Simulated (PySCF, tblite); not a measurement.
# C3H10GeSSi2: geometry, infrared bands and NMR shifts

Aim: predict the infrared bands and NMR shifts of C3H10GeSSi2 (`C#C[SiH2][GeH2][S][SiH2]C`).

Programs: tblite 0.8.0 and PySCF 2.14.0, with density-fitted response routines of our own. Each step states its level of theory. These are calculated values for one molecule in the gas phase, unless marked as measured. Atoms count from 0, in the outputs and in this text.

## (1) The molecule as given

17 atoms, charge 0, multiplicity 1; geometry from: force field or distance geometry start.

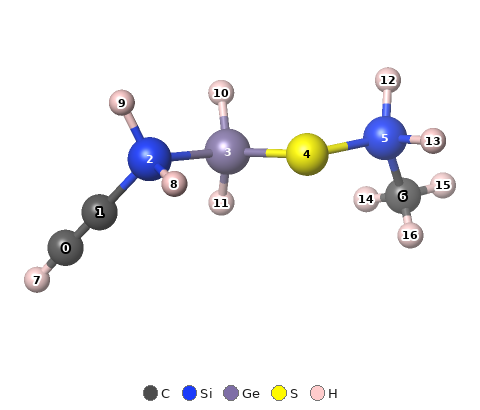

As it starts; carbon dark grey, silicon blue, germanium purple, sulfur yellow, hydrogen pink, atoms numbered.

## (2) Relaxing the molecule with GFN2-xTB

The job: settings as JSON, then the geometry in Å.

```
{"job": {"kind": "relax", "xc": "GFN2-xTB", "basis": "xTB"}, "charge": 0, "multiplicity": 1}
C      4.573100     1.597200     0.149600
C      3.837400     0.650900     0.393100
Si     2.753900    -0.766700     0.764400
Ge     0.748600    -0.420600    -0.409900
S     -0.885500    -0.840500     1.007300
Si    -2.834200    -0.845800     0.166500
C     -3.384200     0.848400    -0.461300
H      5.188200     2.445700    -0.058000
H      2.392100    -0.692300     2.186800
H      3.375600    -2.045600     0.397900
H      0.729900    -1.403900    -1.630900
H      0.781300     1.036300    -0.918900
H     -3.033400    -1.873700    -0.856000
H     -3.778700    -1.167900     1.266700
H     -2.651700     1.198500    -1.218000
H     -4.386000     0.808800    -0.924800
H     -3.433300     1.483100     0.434600
```

Launch:

```console
$ OMP_NUM_THREADS=1 python probes_run.py task.json out
```

The driver reads the jobs from task.json and runs them one after another.

Standard output:

```text
step      E/eV     max force
  0    -547.31686    2.643
  1    -547.32084    5.421
  2    -547.45629    0.507
  3    -547.48473    0.467
  4    -547.53817    0.611
  5    -547.56258    0.501
  6    -547.59449    0.425
  7    -547.60909    0.261
  8    -547.62074    0.271
  9    -547.63024    0.239
 10    -547.64057    0.265
 11    -547.64808    0.179
 12    -547.65285    0.241
 13    -547.65657    0.210
 14    -547.65998    0.185
 15    -547.66320    0.226
 16    -547.66667    0.183
 17    -547.67000    0.162
 18    -547.67278    0.136
 19    -547.67546    0.215
 20    -547.67862    0.274
 21    -547.68263    0.265
 22    -547.68753    0.204
 23    -547.69211    0.234
 24    -547.69514    0.182
 25    -547.69741    0.170
 26    -547.69984    0.170
 27    -547.70259    0.147
 28    -547.70595    0.177
 29    -547.70923    0.154
 30    -547.71137    0.112
 31    -547.71252    0.079
 32    -547.71337    0.082
 33    -547.71463    0.152
 34    -547.71667    0.213
 35    -547.71914    0.205
 36    -547.72104    0.117
 37    -547.72211    0.085
 38    -547.72289    0.070
 39    -547.72383    0.104
 40    -547.72486    0.103
 41    -547.72572    0.076
 42    -547.72634    0.075
 43    -547.72687    0.067
 44    -547.72742    0.061
 45    -547.72791    0.062
 46    -547.72826    0.038
 47    -547.72852    0.036
 48    -547.72875    0.031
 49    -547.72898    0.045
 50    -547.72919    0.041
 51    -547.72939    0.033
 52    -547.72959    0.029
 53    -547.72976    0.031
 54    -547.72989    0.029
 55    -547.73000    0.029
 56    -547.73013    0.033
 57    -547.73032    0.042
 58    -547.73059    0.052
 59    -547.73091    0.049
 60    -547.73116    0.041
 61    -547.73135    0.034
 62    -547.73153    0.046
 63    -547.73179    0.072
 64    -547.73215    0.082
 65    -547.73257    0.064
 66    -547.73298    0.043
 67    -547.73337    0.056
 68    -547.73379    0.068
 69    -547.73433    0.077
 70    -547.73490    0.060
 71    -547.73528    0.038
 72    -547.73547    0.041
 73    -547.73565    0.049
 74    -547.73591    0.049
 75    -547.73626    0.057
 76    -547.73658    0.041
 77    -547.73675    0.029
 78    -547.73683    0.025
 79    -547.73691    0.028
 80    -547.73706    0.037
 81    -547.73727    0.043
 82    -547.73745    0.034
 83    -547.73753    0.016
 84    -547.73756    0.014
 85    -547.73760    0.019
 86    -547.73769    0.030
 87    -547.73784    0.038
 88    -547.73803    0.036
 89    -547.73815    0.020
 90    -547.73822    0.022
 91    -547.73827    0.021
 92    -547.73835    0.027
 93    -547.73849    0.033
 94    -547.73865    0.028
 95    -547.73875    0.027
 96    -547.73880    0.016
 97    -547.73884    0.017
 98    -547.73889    0.022
 99    -547.73896    0.027
100    -547.73904    0.027
101    -547.73912    0.022
102    -547.73920    0.017
103    -547.73926    0.019
104    -547.73929    0.020
105    -547.73931    0.047
106    -547.73934    0.014
107    -547.73938    0.031
108    -547.73941    0.032
109    -547.73944    0.021
110    -547.73948    0.019
111    -547.73955    0.043
112    -547.73963    0.058
113    -547.73969    0.040
114    -547.73973    0.013
115    -547.73975    0.017
116    -547.73978    0.029
117    -547.73982    0.039
118    -547.73987    0.032
119    -547.73991    0.014
120    -547.73994    0.018
121    -547.73996    0.028
122    -547.74000    0.033
123    -547.74006    0.028
124    -547.74014    0.025
125    -547.74022    0.027
126    -547.74028    0.033
127    -547.74035    0.031
128    -547.74041    0.021
129    -547.74048    0.020
130    -547.74056    0.036
131    -547.74065    0.054
132    -547.74078    0.055
133    -547.74094    0.039
134    -547.74108    0.030
135    -547.74117    0.030
136    -547.74121    0.030
137    -547.74125    0.018
138    -547.74130    0.016
139    -547.74134    0.021
140    -547.74138    0.027
141    -547.74141    0.022
142    -547.74145    0.019
143    -547.74150    0.021
144    -547.74158    0.024
145    -547.74167    0.029
146    -547.74173    0.020
147    -547.74178    0.014
148    -547.74183    0.021
149    -547.74190    0.036
150    -547.74198    0.037
151    -547.74205    0.028
152    -547.74210    0.015
153    -547.74216    0.018
154    -547.74223    0.033
155    -547.74229    0.038
156    -547.74236    0.030
157    -547.74241    0.017
158    -547.74245    0.016
159    -547.74249    0.015
160    -547.74252    0.013
161    -547.74254    0.013
162    -547.74257    0.016
163    -547.74260    0.015
164    -547.74263    0.013
165    -547.74266    0.018
166    -547.74270    0.021
167    -547.74278    0.021
168    -547.74289    0.031
169    -547.74298    0.021
170    -547.74303    0.014
171    -547.74305    0.010
172    -547.74306    0.009
```

Step by step: (not every step is listed)

| step | energy from step 0 (eV) | largest force (eV/Å) |
| --- | --- | --- |
| 0 | 0.0000 | 2.6432 |
| 1 | -0.0040 | 5.4209 |
| 2 | -0.1394 | 0.5075 |
| 3 | -0.1679 | 0.4669 |
| 4 | -0.2213 | 0.6111 |
| 5 | -0.2457 | 0.5008 |
| 6 | -0.2776 | 0.4252 |
| 7 | -0.2922 | 0.2611 |
| 8 | -0.3039 | 0.2714 |
| 23 | -0.3752 | 0.2342 |
| 38 | -0.4060 | 0.0701 |
| 53 | -0.4129 | 0.0308 |
| 68 | -0.4169 | 0.0682 |
| 83 | -0.4207 | 0.0164 |
| 98 | -0.4220 | 0.0221 |
| 113 | -0.4228 | 0.0403 |
| 128 | -0.4235 | 0.0206 |
| 143 | -0.4246 | 0.0212 |
| 158 | -0.4256 | 0.0158 |
| 167 | -0.4259 | 0.0206 |
| 168 | -0.4260 | 0.0311 |
| 169 | -0.4261 | 0.0209 |
| 170 | -0.4262 | 0.0144 |
| 171 | -0.4262 | 0.0099 |
| 172 | -0.4262 | 0.0088 |

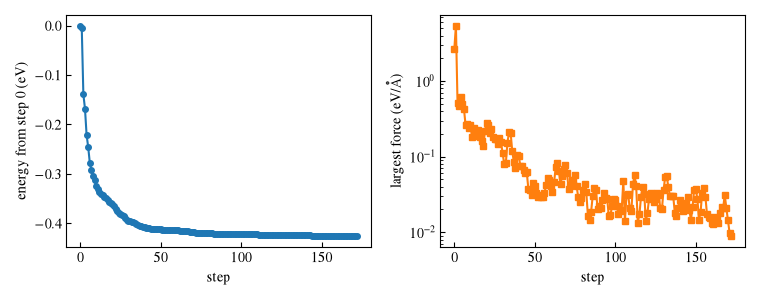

Energy and force, step by step.

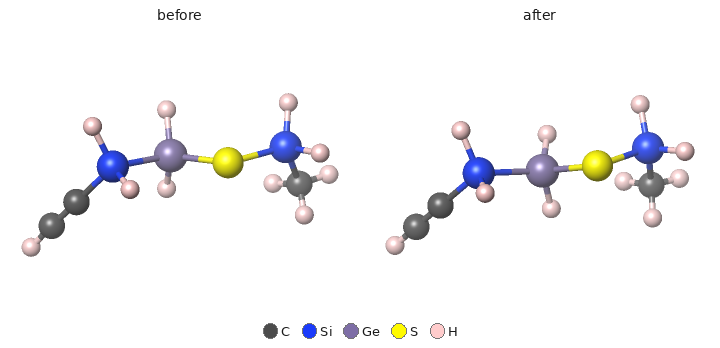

Before and after, at one scale.

Close pairs (by a distance rule), those that changed most:

| bond | before (Å) | after (Å) | change (Å) |
| --- | --- | --- | --- |
| Ge3–H10 | 1.568 | 1.532 | -0.036 |
| Ge3–S4 | 2.203 | 2.235 | +0.031 |
| S4–Si5 | 2.122 | 2.151 | +0.028 |
| Si5–H13 | 1.485 | 1.458 | -0.028 |
| C1–Si2 | 1.822 | 1.849 | +0.027 |
| C6–H14 | 1.110 | 1.088 | -0.022 |
| C0–C1 | 1.223 | 1.203 | -0.020 |
| C6–H15 | 1.105 | 1.086 | -0.019 |

The end geometry stands in the next job.

## (3) Harmonic vibrations with GFN2-xTB

The job: settings as JSON, then the geometry in Å.

```
{"job": {"kind": "ir", "xc": "GFN2-xTB", "basis": "xTB"}, "charge": 0, "multiplicity": 1}
C      4.495612     1.557077    -0.043212
C      3.788276     0.645203     0.296727
Si     2.662936    -0.730341     0.808632
Ge     0.510490    -0.246683    -0.036410
S     -1.043125    -1.083811     1.334787
Si    -2.821908    -0.971990     0.130812
C     -3.054242     0.759595    -0.601622
H      5.120569     2.350950    -0.339044
H      2.654096    -0.798833     2.271660
H      3.175946    -1.973448     0.220379
H      0.184204    -0.787276    -1.431887
H      0.176928     1.233588    -0.222346
H     -2.692111    -1.971425    -0.930706
H     -3.860543    -1.318326     1.093234
H     -2.280490     0.980767    -1.334272
H     -4.016947     0.841922    -1.096828
H     -3.006691     1.525063     0.169110
```

Standard output:

```text
mode    cm-1     km/mol
  1       6.4      0.35
  2      28.7      0.81
  3      39.8      0.46
  4      51.1      1.20
  5      92.6      0.23
  6     101.6      1.52
  7     133.5      0.13
  8     174.1      6.69
  9     206.8      2.01
 10     251.1      8.65
 11     304.0     38.73
 12     342.5     67.19
 13     374.5     26.99
 14     426.6     24.10
 15     449.3     72.79
 16     486.2     76.84
 17     546.6     24.58
 18     586.9      5.36
 19     591.8    238.92
 20     612.2    626.66
 21     654.4    109.28
 22     676.4     25.98
 23     679.3    157.28
 24     685.4     38.80
 25     711.9    140.88
 26     750.6    129.02
 27     755.9    133.00
 28     764.0    288.75
 29     824.9     61.31
 30     832.1    236.20
 31     876.3    272.33
 32    1364.8     15.64
 33    1473.1      0.96
 34    1475.7      2.23
 35    1734.8    361.61
 36    1813.1    566.30
 37    2198.9     37.61
 38    2210.9    279.73
 39    2239.9    136.05
 40    2245.9    358.99
 41    2308.3    249.94
 42    3012.6     25.31
 43    3027.0     16.57
 44    3043.0     28.41
 45    3350.0      0.04
```

The strongest bands and the atoms that carry them (share of the mass-weighted mode):

| cm⁻¹ | km/mol | atoms |
| --- | --- | --- |
| 612 | 626.7 | H10 47 %, H9 25 % |
| 764 | 288.8 | Si5 30 %, C6 27 %, H13 10 %, H12 10 % |
| 876 | 272.3 | H11 47 %, H10 46 % |
| 1735 | 361.6 | H10 63 %, H11 36 % |
| 1813 | 566.3 | H11 62 %, H10 36 % |
| 2211 | 279.7 | H9 96 % |
| 2246 | 359.0 | H12 90 % |
| 2308 | 249.9 | H13 97 % |

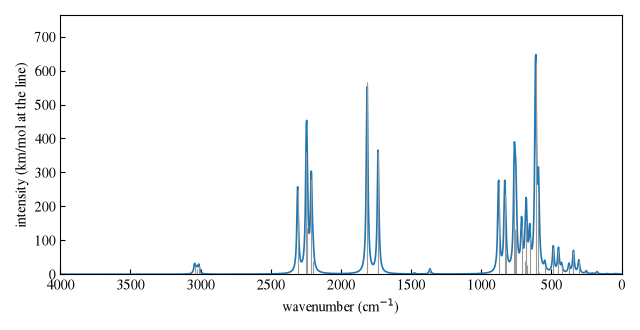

The infrared spectrum from these modes, unscaled. Lines are broadened to a width of 14 cm⁻¹ (Lorentzian).

## (4) NMR shieldings: PBE0/pcSseg-1

Settings changed since step 3:

```diff
@@ -1,2 +1,2 @@
-{"job": {"kind": "ir", "xc": "GFN2-xTB", "basis": "xTB"}, "charge": 0, "multiplicity": 1}
+{"job": {"kind": "nmr", "xc": "PBE0", "basis": "pcSseg-1"}, "charge": 0, "multiplicity": 1}
 C      4.495612     1.557077    -0.043212
```

Method: GIAO PBE0/pcSseg-1 NMR shielding, non-relativistic, gas phase.

Standard output:

```text
coarse grid: 66816 points
cycle   1  E = -3173.3379030883  dE = -2.814e-01  |g| = 9.734e-01  |ddm| = 3.930e+00
cycle   2  E = -3173.2979132453  dE =  3.999e-02  |g| = 1.024e+00  |ddm| = 1.431e+00
cycle   3  E = -3173.4404447445  dE = -1.425e-01  |g| = 1.039e-01  |ddm| = 8.745e-01
cycle   4  E = -3173.4420316489  dE = -1.587e-03  |g| = 5.007e-02  |ddm| = 1.507e-01
cycle   5  E = -3173.4426241195  dE = -5.925e-04  |g| = 1.902e-02  |ddm| = 5.078e-02
cycle   6  E = -3173.4427165950  dE = -9.248e-05  |g| = 3.796e-03  |ddm| = 1.736e-02
cycle   7  E = -3173.4427204468  dE = -3.852e-06  |g| = 9.796e-04  |ddm| = 4.523e-03
final grid: 135984 points
cycle   8  E = -3173.4427634897  dE =  8.484e-08  |g| = 1.175e-03  |ddm| = 2.540e-03
cycle   9  E = -3173.4427631854  dE =  3.043e-07  |g| = 1.593e-03  |ddm| = 2.520e-03
cycle  10  E = -3173.4427638396  dE = -6.543e-07  |g| = 3.348e-04  |ddm| = 1.424e-03
cycle  11  E = -3173.4427638681  dE = -2.851e-08  |g| = 3.780e-05  |ddm| = 2.424e-04
cycle  12  E = -3173.4427638684  dE = -3.029e-10  |g| = 3.808e-06  |ddm| = 3.866e-05
converged SCF energy = -3173.4427638684

GIAO shielding tensors (ppm)
atom      isotropic    diamagn.    paramagn.     s11        s22        s33       span
  0 C       78.861     258.706    -179.845     -5.508     -4.338    246.428    251.935
  1 C      104.337     259.121    -154.784      8.527     13.730    290.755    282.228
  2 Si     440.622     879.196    -438.574    425.443    441.878    454.544     29.100
  3 Ge    1509.428    2763.442   -1254.014   1411.318   1459.154   1657.811    246.493
  4 S      819.863    1061.561    -241.698    772.083    796.994    890.511    118.427
  5 Si     373.309     880.012    -506.702    322.303    385.030    412.595     90.291
  6 C      189.771     254.899     -65.128    178.865    193.660    196.789     17.924
  7 H       29.651      32.198      -2.547     24.396     24.708     39.850     15.454
  8 H       27.189      26.696       0.493     22.709     26.585     32.273      9.564
  9 H       27.114      26.305       0.808     22.982     25.745     32.615      9.633
 10 H       26.869      32.896      -6.027     19.878     23.618     37.110     17.231
 11 H       26.756      34.270      -7.514     18.843     24.353     37.072     18.229
 12 H       26.791      29.320      -2.529     22.249     25.294     32.829     10.580
 13 H       26.812      28.513      -1.701     22.224     24.719     33.494     11.270
 14 H       30.932      34.281      -3.349     25.264     31.567     35.966     10.702
 15 H       31.529      27.528       4.002     26.799     27.496     40.293     13.494
 16 H       31.420      31.803      -0.383     26.844     29.642     37.773     10.929
```

It took 84 s on 1 thread of Arm Neoverse N1, shared host; peak memory 0.9 GiB.

The references, computed at this level on geometries of the same kind, shield at (ppm): ¹H TMS 31.72, ¹³C TMS 186.9, ²⁹Si TMS 349.2, ³³S CS2 504, ⁷³Ge GeMe4 1331. Their shielding less the atom's gives the shift. The references are single molecules in the gas phase. Atoms listed in one row are averaged.

| atoms | environment | σ (ppm) | δ (ppm) |
| --- | --- | --- | --- |
| C0 | terminal alkyne carbon | 78.9 | 108.1 |
| C1 | alkyne carbon | 104.3 | 82.6 |
| C6 | methyl carbon bonded to Si | 189.8 | -2.8 |
| H12, H13 | hydrogen on a silicon bonded to C, S | 26.80 | 4.92 |
| H10, H11 | hydrogen on a germanium bonded to S, Si | 26.81 | 4.90 |
| H8, H9 | hydrogen on a silicon bonded to C, Ge | 27.15 | 4.57 |
| H7 | hydrogen on a terminal alkyne carbon | 29.65 | 2.07 |
| H14, H15, H16 | hydrogen on a methyl carbon bonded to Si | 31.29 | 0.42 |
| Si5 | silicon bonded to C, S, 2 H | 373.3 | -24.2 |
| Si2 | silicon bonded to C, Ge, 2 H | 440.6 | -91.5 |
| Ge3 | germanium bonded to S, Si, 2 H | 1509 | -178 |
| S4 | sulfur bonded to Ge, Si | 820 | -316 |

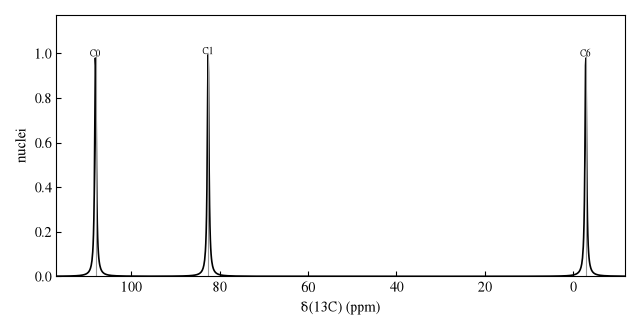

¹³C lines at the computed shifts, without couplings. Lines are broadened to a width of 0.44 ppm (Lorentzian).

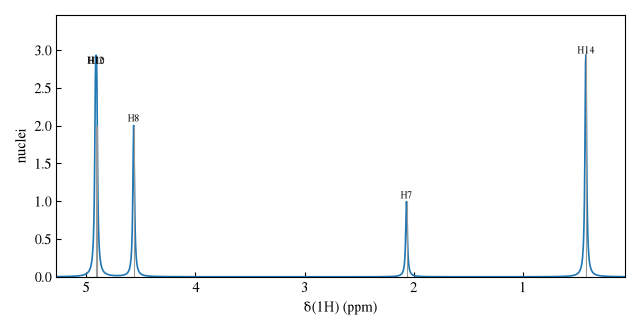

¹H lines at the computed shifts, without couplings. Lines are broadened to a width of 0.02 ppm (Lorentzian).

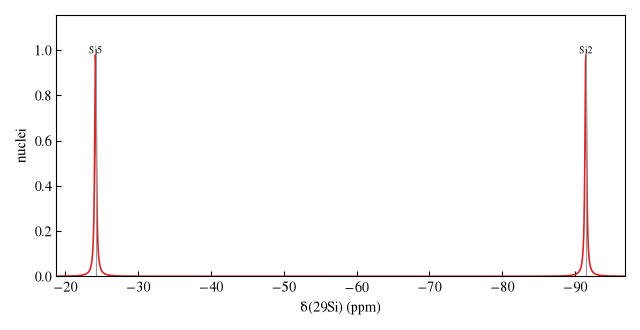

²⁹Si lines at the computed shifts, without couplings. Lines are broadened to a width of 0.27 ppm (Lorentzian).

Charges from the same density, by scheme (e):

| atoms | Mulliken | IAO | Hirshfeld | ESP fit |
| --- | --- | --- | --- | --- |
| C0 | -0.18 | -0.18 | -0.08 | -0.31 |
| C1 | -0.20 | -0.32 | -0.16 | -0.18 |
| Si2 | 0.68 | 0.53 | 0.29 | 0.40 |
| Ge3 | -0.18 | 0.29 | 0.22 | 0.15 |
| S4 | -0.46 | -0.43 | -0.21 | -0.42 |
| Si5 | 0.60 | 0.71 | 0.32 | 0.58 |
| C6 | -0.63 | -0.72 | -0.21 | -0.54 |

Hirshfeld charges:

C0 -0.08; C1 -0.16; Si2 0.29; Ge3 0.22; S4 -0.21; Si5 0.32; C6 -0.21; H7 0.10; H8 -0.06; H9 -0.06; H10 -0.07; H11 -0.07; H12 -0.08; H13 -0.07; H14 0.04; H15 0.05; H16 0.05

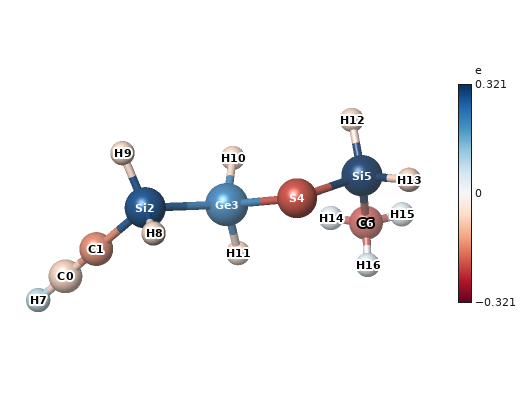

Hirshfeld charges, as colours on the atoms.

Mayer bond orders: C0–C1 2.55, C1–Si2 0.94, Si2–Ge3 0.85, Ge3–S4 1.01, S4–Si5 0.92, Si5–C6 0.95.

## (5) Summary of results

| quantity | value |
| --- | --- |
| strongest single infrared mode (GFN2-xTB) | 612 cm⁻¹, 627 km/mol |
| zero-point energy (GFN2-xTB) | 65.1 kcal/mol |
| ¹³C shifts against TMS (PBE0/pcSseg-1) | 108.1, 82.6, -2.8 ppm |
| ¹H shifts against TMS (PBE0/pcSseg-1, means over atoms taken as alike) | 4.92, 4.90, 4.57, 2.07, 0.42 ppm |
| ²⁹Si shifts against TMS (PBE0/pcSseg-1) | -24.2, -91.5 ppm |
| ⁷³Ge shifts against GeMe4 (PBE0/pcSseg-1) | -178 ppm |
| ³³S shifts against CS2 (PBE0/pcSseg-1) | -316 ppm |

**Reading.** The optimisation took 172 steps and gained 0.426 eV; among the close pairs (by a distance rule), Ge3–H10 changed most, from 1.568 to 1.532 Å. All 45 modes are real, so the xTB geometry is a minimum. The strongest single mode, at 612 cm⁻¹, moves mainly H10 and H9. Unscaled tight-binding wavenumbers are off by several per cent, some by more. Its intensities can rank the bands wrongly. At PBE0/pcSseg-1: The widest tensor belongs to C1: span 282 ppm, with a paramagnetic part of -155 ppm. Spin-orbit coupling is left out, which matters for shieldings and couplings at and beside the heavy atoms.
